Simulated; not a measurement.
# Molecular dynamics, with input and output: AlH2F3 (part 1 of 3)

AlH2F3, computed with RKS BHLYP-D4/def2-SVP.

It belongs to a series of runs on one base structure; here: dynamics from the highest image of the converged band.

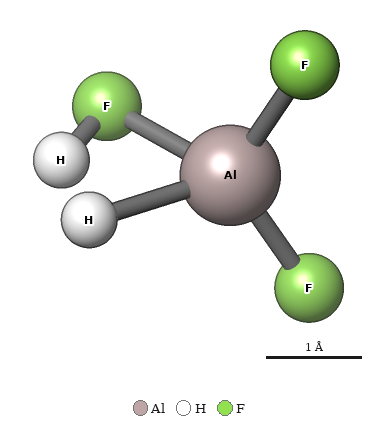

The structure as given in the input (ball-and-stick view, seen at a tilt). Sticks mark near contacts.

**Key numbers**

| quantity | value |
| --- | --- |
| outcome | finished |
| mean temperature over the second half | 360 K |
| trajectory | 200 steps, 100 fs |
| ensemble | nve |
| temperature in the input | 100.0 K |
| time step | 0.5 fs |
| potential energy (last step) | −14772.8893 eV |
| mean-field energy (last step) | −14772.8036 eV |
| largest force (length of the vector) (last step) | 0.510 eV/Å |
| hardware | 1 thread of Arm Neoverse V2, 24 GiB of memory available, shared host |
| wall time | 6.9 min |
| peak memory | 0.12 GiB |

**Notes**

So short a trajectory is not equilibrated.

**Input**
```yaml
crystal:
  periodic: [false, false, false]
  atoms:
    - { symbol: Al, position_ang: [0.011288, -0.198389, 0.016102] }
    - { symbol: H, position_ang: [0.01846, 0.046671, 1.680118] }
    - { symbol: F, position_ang: [1.423488, 0.142997, -0.743113] }
    - { symbol: F, position_ang: [-1.42718, 0.079222, -0.719427] }
    - { symbol: F, position_ang: [0.055441, -1.867051, 0.797799] }
    - { symbol: H, position_ang: [0.046303, -1.101951, 1.580523] }
basis:
  gaussian: { orbitals: def2-SVP }
hamiltonian:
  xc: { name: BHLYP }
  dispersion: d4
md:
  timestep: 0.5
  n_steps: 200
  ensemble: nve
  temperature: 100.0
  initial_velocities: maxwell_boltzmann
  seed: 5162
```

Command:
```bash
dft run input.yaml --threads 1 --pin off --max-ram 2048MiB --backend cpu --events-out ev --progress --plain --runs-dir out
```

**What the program printed**
```
Engine: dft, aarch64-unknown-linux-gnu
Functional definition: BHLYP
  parameter a = 0.5
  exchange = (1 - a)*b88_x + a*exact_x
  correlation = lyp_c
691 factors; integrals over basis functions are off by at most 3.1e-4 eV
mean field evaluation 1: about -14768.7474 eV, gradient 4.9e1 eV
mean field evaluation 2: about -14767.6894 eV, gradient 5.8e1 eV
mean field evaluation 4: about -14772.5061 eV, gradient 5.2e-1 eV
mean field evaluation 8: about -14772.5386 eV, gradient 2.3e-3 eV
mean field -14772.53862872 eV, -542.8807814191 hartree, gradient 7.0e-5 eV, S^2 0.000000; 0 other end points of the search recorded, 0 dependent functions left out
the calculation of the forces begins
reference -14772.53877821 eV, -542.8807869128 hartree; 21, 21 occupied and 49, 49 virtual orbitals, 691 factors
md step     0: t =     0.00 fs  T =   100.0 K  F+E_penalty+E_count = -14772.62574026 eV  E_kin = 0.051704 eV  conserved = -14772.57403626 eV  (22 SCF iters)
these checks for a lower state are left out or cut short: starts, cluster_reference, orbital_swaps, neighbouring_geometries, increment
691 factors; integrals over basis functions are off by at most 3.1e-4 eV
mean field evaluation 16: about -14772.5384 eV, gradient 3.5e-4 eV
mean field -14772.53844110 eV, -542.8807745241 hartree, gradient 1.2e-5 eV, S^2 0.000000; 0 other end points of the search recorded, 0 dependent functions left out
the calculation of the forces begins
reference -14772.53859048 eV, -542.8807800137 hartree; 21, 21 occupied and 49, 49 virtual orbitals, 691 factors
md step     1: t =     0.50 fs  T =    99.6 K  F+E_penalty+E_count = -14772.62554433 eV  E_kin = 0.051508 eV  conserved = -14772.57403615 eV  (23 SCF iters)
[... from here on the SCF iterations and repeated set-up lines of each step are left out, up to the last step ...]
md step     2: t =     1.00 fs  T =    98.6 K  F+E_penalty+E_count = -14772.62500847 eV  E_kin = 0.050975 eV  conserved = -14772.57403368 eV  (23 SCF iters)
md step     3: t =     1.50 fs  T =    97.0 K  F+E_penalty+E_count = -14772.62417533 eV  E_kin = 0.050146 eV  conserved = -14772.57402901 eV  (23 SCF iters)
md step     4: t =     2.00 fs  T =    95.0 K  F+E_penalty+E_count = -14772.62312161 eV  E_kin = 0.049099 eV  conserved = -14772.57402286 eV  (23 SCF iters)
md step     5: t =     2.50 fs  T =    92.7 K  F+E_penalty+E_count = -14772.62194960 eV  E_kin = 0.047934 eV  conserved = -14772.57401563 eV  (23 SCF iters)
md step     6: t =     3.00 fs  T =    90.5 K  F+E_penalty+E_count = -14772.62077738 eV  E_kin = 0.046769 eV  conserved = -14772.57400815 eV  (22 SCF iters)
md step     7: t =     3.50 fs  T =    88.4 K  F+E_penalty+E_count = -14772.61972629 eV  E_kin = 0.045725 eV  conserved = -14772.57400133 eV  (23 SCF iters)
md step     8: t =     4.00 fs  T =    86.9 K  F+E_penalty+E_count = -14772.61890797 eV  E_kin = 0.044912 eV  conserved = -14772.57399585 eV  (23 SCF iters)
md step     9: t =     4.50 fs  T =    85.9 K  F+E_penalty+E_count = -14772.61841327 eV  E_kin = 0.044421 eV  conserved = -14772.57399226 eV  (22 SCF iters)
md step    10: t =     5.00 fs  T =    85.7 K  F+E_penalty+E_count = -14772.61830350 eV  E_kin = 0.044313 eV  conserved = -14772.57399076 eV  (23 SCF iters)
md step    11: t =     5.50 fs  T =    86.3 K  F+E_penalty+E_count = -14772.61860629 eV  E_kin = 0.044615 eV  conserved = -14772.57399154 eV  (23 SCF iters)
md step    12: t =     6.00 fs  T =    87.7 K  F+E_penalty+E_count = -14772.61931492 eV  E_kin = 0.045321 eV  conserved = -14772.57399424 eV  (23 SCF iters)
md step    13: t =     6.50 fs  T =    89.7 K  F+E_penalty+E_count = -14772.62039314 eV  E_kin = 0.046395 eV  conserved = -14772.57399837 eV  (23 SCF iters)
md step    14: t =     7.00 fs  T =    92.4 K  F+E_penalty+E_count = -14772.62178302 eV  E_kin = 0.047780 eV  conserved = -14772.57400327 eV  (23 SCF iters)
md step    15: t =     7.50 fs  T =    95.6 K  F+E_penalty+E_count = -14772.62341522 eV  E_kin = 0.049407 eV  conserved = -14772.57400823 eV  (23 SCF iters)
md step    16: t =     8.00 fs  T =    99.0 K  F+E_penalty+E_count = -14772.62522002 eV  E_kin = 0.051207 eV  conserved = -14772.57401262 eV  (22 SCF iters)
md step    17: t =     8.50 fs  T =   102.7 K  F+E_penalty+E_count = -14772.62713737 eV  E_kin = 0.053121 eV  conserved = -14772.57401592 eV  (23 SCF iters)
md step    18: t =     9.00 fs  T =   106.6 K  F+E_penalty+E_count = -14772.62912457 eV  E_kin = 0.055107 eV  conserved = -14772.57401783 eV  (25 SCF iters)
md step    19: t =     9.50 fs  T =   110.5 K  F+E_penalty+E_count = -14772.63116069 eV  E_kin = 0.057142 eV  conserved = -14772.57401832 eV  (29 SCF iters)
md step    20: t =    10.00 fs  T =   114.6 K  F+E_penalty+E_count = -14772.63324690 eV  E_kin = 0.059229 eV  conserved = -14772.57401763 eV  (29 SCF iters)
md step    21: t =    10.50 fs  T =   118.7 K  F+E_penalty+E_count = -14772.63540276 eV  E_kin = 0.061387 eV  conserved = -14772.57401601 eV  (30 SCF iters)
md step    22: t =    11.00 fs  T =   123.1 K  F+E_penalty+E_count = -14772.63765992 eV  E_kin = 0.063646 eV  conserved = -14772.57401406 eV  (30 SCF iters)
md step    23: t =    11.50 fs  T =   127.7 K  F+E_penalty+E_count = -14772.64005326 eV  E_kin = 0.066041 eV  conserved = -14772.57401232 eV  (30 SCF iters)
md step    24: t =    12.00 fs  T =   132.7 K  F+E_penalty+E_count = -14772.64261249 eV  E_kin = 0.068601 eV  conserved = -14772.57401120 eV  (30 SCF iters)
md step    25: t =    12.50 fs  T =   138.0 K  F+E_penalty+E_count = -14772.64535574 eV  E_kin = 0.071345 eV  conserved = -14772.57401092 eV  (30 SCF iters)
md step    26: t =    13.00 fs  T =   143.7 K  F+E_penalty+E_count = -14772.64828682 eV  E_kin = 0.074275 eV  conserved = -14772.57401139 eV  (30 SCF iters)
md step    27: t =    13.50 fs  T =   149.7 K  F+E_penalty+E_count = -14772.65139674 eV  E_kin = 0.077384 eV  conserved = -14772.57401237 eV  (30 SCF iters)
md step    28: t =    14.00 fs  T =   156.0 K  F+E_penalty+E_count = -14772.65466852 eV  E_kin = 0.080655 eV  conserved = -14772.57401343 eV  (29 SCF iters)
md step    29: t =    14.50 fs  T =   162.6 K  F+E_penalty+E_count = -14772.65808352 eV  E_kin = 0.084069 eV  conserved = -14772.57401425 eV  (29 SCF iters)
md step    30: t =    15.00 fs  T =   169.4 K  F+E_penalty+E_count = -14772.66162603 eV  E_kin = 0.087611 eV  conserved = -14772.57401498 eV  (30 SCF iters)
md step    31: t =    15.50 fs  T =   176.5 K  F+E_penalty+E_count = -14772.66528338 eV  E_kin = 0.091268 eV  conserved = -14772.57401582 eV  (30 SCF iters)
md step    32: t =    16.00 fs  T =   183.8 K  F+E_penalty+E_count = -14772.66904192 eV  E_kin = 0.095025 eV  conserved = -14772.57401728 eV  (30 SCF iters)
md step    33: t =    16.50 fs  T =   191.2 K  F+E_penalty+E_count = -14772.67287929 eV  E_kin = 0.098859 eV  conserved = -14772.57401997 eV  (30 SCF iters)
md step    34: t =    17.00 fs  T =   198.7 K  F+E_penalty+E_count = -14772.67675646 eV  E_kin = 0.102733 eV  conserved = -14772.57402390 eV  (30 SCF iters)
md step    35: t =    17.50 fs  T =   206.1 K  F+E_penalty+E_count = -14772.68061573 eV  E_kin = 0.106587 eV  conserved = -14772.57402877 eV  (25 SCF iters)
md step    36: t =    18.00 fs  T =   213.4 K  F+E_penalty+E_count = -14772.68438640 eV  E_kin = 0.110353 eV  conserved = -14772.57403342 eV  (30 SCF iters)
md step    37: t =    18.50 fs  T =   220.4 K  F+E_penalty+E_count = -14772.68800143 eV  E_kin = 0.113965 eV  conserved = -14772.57403649 eV  (29 SCF iters)
md step    38: t =    19.00 fs  T =   227.0 K  F+E_penalty+E_count = -14772.69141962 eV  E_kin = 0.117383 eV  conserved = -14772.57403651 eV  (30 SCF iters)
md step    39: t =    19.50 fs  T =   233.3 K  F+E_penalty+E_count = -14772.69464707 eV  E_kin = 0.120614 eV  conserved = -14772.57403278 eV  (29 SCF iters)
md step    40: t =    20.00 fs  T =   239.3 K  F+E_penalty+E_count = -14772.69774696 eV  E_kin = 0.123721 eV  conserved = -14772.57402587 eV  (30 SCF iters)
md step    41: t =    20.50 fs  T =   245.3 K  F+E_penalty+E_count = -14772.70083068 eV  E_kin = 0.126813 eV  conserved = -14772.57401755 eV  (30 SCF iters)
md step    42: t =    21.00 fs  T =   251.5 K  F+E_penalty+E_count = -14772.70403083 eV  E_kin = 0.130021 eV  conserved = -14772.57401016 eV  (30 SCF iters)
md step    43: t =    21.50 fs  T =   258.1 K  F+E_penalty+E_count = -14772.70746558 eV  E_kin = 0.133460 eV  conserved = -14772.57400567 eV  (30 SCF iters)
md step    44: t =    22.00 fs  T =   265.4 K  F+E_penalty+E_count = -14772.71120957 eV  E_kin = 0.137205 eV  conserved = -14772.57400489 eV  (30 SCF iters)
md step    45: t =    22.50 fs  T =   273.2 K  F+E_penalty+E_count = -14772.71528339 eV  E_kin = 0.141277 eV  conserved = -14772.57400668 eV  (29 SCF iters)
md step    46: t =    23.00 fs  T =   281.7 K  F+E_penalty+E_count = -14772.71966648 eV  E_kin = 0.145657 eV  conserved = -14772.57400973 eV  (30 SCF iters)
md step    47: t =    23.50 fs  T =   290.7 K  F+E_penalty+E_count = -14772.72432042 eV  E_kin = 0.150308 eV  conserved = -14772.57401261 eV  (30 SCF iters)
md step    48: t =    24.00 fs  T =   300.2 K  F+E_penalty+E_count = -14772.72921060 eV  E_kin = 0.155196 eV  conserved = -14772.57401494 eV  (30 SCF iters)
md step    49: t =    24.50 fs  T =   310.0 K  F+E_penalty+E_count = -14772.73431188 eV  E_kin = 0.160295 eV  conserved = -14772.57401702 eV  (30 SCF iters)
md step    50: t =    25.00 fs  T =   320.2 K  F+E_penalty+E_count = -14772.73959838 eV  E_kin = 0.165578 eV  conserved = -14772.57402039 eV  (30 SCF iters)
md step    51: t =    25.50 fs  T =   330.7 K  F+E_penalty+E_count = -14772.74502196 eV  E_kin = 0.170996 eV  conserved = -14772.57402588 eV  (29 SCF iters)
md step    52: t =    26.00 fs  T =   341.3 K  F+E_penalty+E_count = -14772.75049720 eV  E_kin = 0.176464 eV  conserved = -14772.57403344 eV  (24 SCF iters)
md step    53: t =    26.50 fs  T =   351.7 K  F+E_penalty+E_count = -14772.75590281 eV  E_kin = 0.181861 eV  conserved = -14772.57404163 eV  (29 SCF iters)
md step    54: t =    27.00 fs  T =   361.8 K  F+E_penalty+E_count = -14772.76110516 eV  E_kin = 0.187057 eV  conserved = -14772.57404797 eV  (29 SCF iters)
md step    55: t =    27.50 fs  T =   371.2 K  F+E_penalty+E_count = -14772.76599738 eV  E_kin = 0.191947 eV  conserved = -14772.57405003 eV  (30 SCF iters)
md step    56: t =    28.00 fs  T =   380.0 K  F+E_penalty+E_count = -14772.77053820 eV  E_kin = 0.196492 eV  conserved = -14772.57404658 eV  (30 SCF iters)
md step    57: t =    28.50 fs  T =   388.2 K  F+E_penalty+E_count = -14772.77477182 eV  E_kin = 0.200733 eV  conserved = -14772.57403847 eV  (30 SCF iters)
md step    58: t =    29.00 fs  T =   396.1 K  F+E_penalty+E_count = -14772.77881614 eV  E_kin = 0.204788 eV  conserved = -14772.57402836 eV  (29 SCF iters)
md step    59: t =    29.50 fs  T =   403.8 K  F+E_penalty+E_count = -14772.78282192 eV  E_kin = 0.208802 eV  conserved = -14772.57401983 eV  (29 SCF iters)
md step    60: t =    30.00 fs  T =   411.8 K  F+E_penalty+E_count = -14772.78691982 eV  E_kin = 0.212905 eV  conserved = -14772.57401529 eV  (30 SCF iters)
md step    61: t =    30.50 fs  T =   420.0 K  F+E_penalty+E_count = -14772.79118210 eV  E_kin = 0.217167 eV  conserved = -14772.57401534 eV  (30 SCF iters)
md step    62: t =    31.00 fs  T =   428.6 K  F+E_penalty+E_count = -14772.79561489 eV  E_kin = 0.221597 eV  conserved = -14772.57401828 eV  (30 SCF iters)
md step    63: t =    31.50 fs  T =   437.4 K  F+E_penalty+E_count = -14772.80018236 eV  E_kin = 0.226161 eV  conserved = -14772.57402162 eV  (30 SCF iters)
md step    64: t =    32.00 fs  T =   446.4 K  F+E_penalty+E_count = -14772.80484337 eV  E_kin = 0.230820 eV  conserved = -14772.57402361 eV  (30 SCF iters)
md step    65: t =    32.50 fs  T =   455.6 K  F+E_penalty+E_count = -14772.80957669 eV  E_kin = 0.235553 eV  conserved = -14772.57402417 eV  (30 SCF iters, 3 dispersion substeps)
md step    66: t =    33.00 fs  T =   464.9 K  F+E_penalty+E_count = -14772.81438051 eV  E_kin = 0.240355 eV  conserved = -14772.57402502 eV  (30 SCF iters, 3 dispersion substeps)
md step    67: t =    33.50 fs  T =   474.3 K  F+E_penalty+E_count = -14772.81924709 eV  E_kin = 0.245219 eV  conserved = -14772.57402813 eV  (30 SCF iters, 3 dispersion substeps)
md step    68: t =    34.00 fs  T =   483.7 K  F+E_penalty+E_count = -14772.82413107 eV  E_kin = 0.250096 eV  conserved = -14772.57403467 eV  (30 SCF iters, 3 dispersion substeps)
md step    69: t =    34.50 fs  T =   493.0 K  F+E_penalty+E_count = -14772.82893102 eV  E_kin = 0.254887 eV  conserved = -14772.57404399 eV  (25 SCF iters, 3 dispersion substeps)
md step    70: t =    35.00 fs  T =   501.8 K  F+E_penalty+E_count = -14772.83350002 eV  E_kin = 0.259446 eV  conserved = -14772.57405365 eV  (30 SCF iters, 3 dispersion substeps)
md step    71: t =    35.50 fs  T =   509.9 K  F+E_penalty+E_count = -14772.83768492 eV  E_kin = 0.263625 eV  conserved = -14772.57406007 eV  (30 SCF iters, 3 dispersion substeps)
md step    72: t =    36.00 fs  T =   517.0 K  F+E_penalty+E_count = -14772.84138111 eV  E_kin = 0.267320 eV  conserved = -14772.57406065 eV  (30 SCF iters, 3 dispersion substeps)
md step    73: t =    36.50 fs  T =   523.2 K  F+E_penalty+E_count = -14772.84457598 eV  E_kin = 0.270521 eV  conserved = -14772.57405477 eV  (30 SCF iters, 3 dispersion substeps)
md step    74: t =    37.00 fs  T =   528.6 K  F+E_penalty+E_count = -14772.84735994 eV  E_kin = 0.273316 eV  conserved = -14772.57404420 eV  (30 SCF iters, 3 dispersion substeps)
md step    75: t =    37.50 fs  T =   533.5 K  F+E_penalty+E_count = -14772.84989663 eV  E_kin = 0.275864 eV  conserved = -14772.57403268 eV  (30 SCF iters, 3 dispersion substeps)
md step    76: t =    38.00 fs  T =   538.3 K  F+E_penalty+E_count = -14772.85236460 eV  E_kin = 0.278340 eV  conserved = -14772.57402412 eV  (30 SCF iters, 3 dispersion substeps)
md step    77: t =    38.50 fs  T =   543.2 K  F+E_penalty+E_count = -14772.85489892 eV  E_kin = 0.280878 eV  conserved = -14772.57402044 eV  (31 SCF iters, 3 dispersion substeps)
md step    78: t =    39.00 fs  T =   548.4 K  F+E_penalty+E_count = -14772.85756190 eV  E_kin = 0.283541 eV  conserved = -14772.57402099 eV  (30 SCF iters, 3 dispersion substeps)
md step    79: t =    39.50 fs  T =   553.8 K  F+E_penalty+E_count = -14772.86035196 eV  E_kin = 0.286328 eV  conserved = -14772.57402350 eV  (30 SCF iters, 3 dispersion substeps)
md step    80: t =    40.00 fs  T =   559.4 K  F+E_penalty+E_count = -14772.86323728 eV  E_kin = 0.289212 eV  conserved = -14772.57402563 eV  (30 SCF iters, 3 dispersion substeps)
md step    81: t =    40.50 fs  T =   565.1 K  F+E_penalty+E_count = -14772.86618858 eV  E_kin = 0.292162 eV  conserved = -14772.57402697 eV  (31 SCF iters, 3 dispersion substeps)
md step    82: t =    41.00 fs  T =   570.9 K  F+E_penalty+E_count = -14772.86918780 eV  E_kin = 0.295159 eV  conserved = -14772.57402856 eV  (23 SCF iters, 3 dispersion substeps)
md step    83: t =    41.50 fs  T =   576.7 K  F+E_penalty+E_count = -14772.87221135 eV  E_kin = 0.298179 eV  conserved = -14772.57403219 eV  (23 SCF iters, 3 dispersion substeps)
md step    84: t =    42.00 fs  T =   582.5 K  F+E_penalty+E_count = -14772.87520118 eV  E_kin = 0.301162 eV  conserved = -14772.57403911 eV  (23 SCF iters, 3 dispersion substeps)
md step    85: t =    42.50 fs  T =   588.0 K  F+E_penalty+E_count = -14772.87804582 eV  E_kin = 0.303997 eV  conserved = -14772.57404880 eV  (23 SCF iters, 3 dispersion substeps)
md step    86: t =    43.00 fs  T =   592.9 K  F+E_penalty+E_count = -14772.88058862 eV  E_kin = 0.306530 eV  conserved = -14772.57405870 eV  (23 SCF iters, 3 dispersion substeps)
md step    87: t =    43.50 fs  T =   596.9 K  F+E_penalty+E_count = -14772.88266657 eV  E_kin = 0.308601 eV  conserved = -14772.57406541 eV  (25 SCF iters, 3 dispersion substeps)
md step    88: t =    44.00 fs  T =   599.8 K  F+E_penalty+E_count = -14772.88416495 eV  E_kin = 0.310099 eV  conserved = -14772.57406635 eV  (22 SCF iters, 3 dispersion substeps)
md step    89: t =    44.50 fs  T =   601.5 K  F+E_penalty+E_count = -14772.88506232 eV  E_kin = 0.311002 eV  conserved = -14772.57406047 eV  (22 SCF iters, 3 dispersion substeps)
md step    90: t =    45.00 fs  T =   602.3 K  F+E_penalty+E_count = -14772.88544377 eV  E_kin = 0.311394 eV  conserved = -14772.57404973 eV  (23 SCF iters, 3 dispersion substeps)
md step    91: t =    45.50 fs  T =   602.3 K  F+E_penalty+E_count = -14772.88547004 eV  E_kin = 0.311432 eV  conserved = -14772.57403822 eV  (23 SCF iters, 3 dispersion substeps)
```
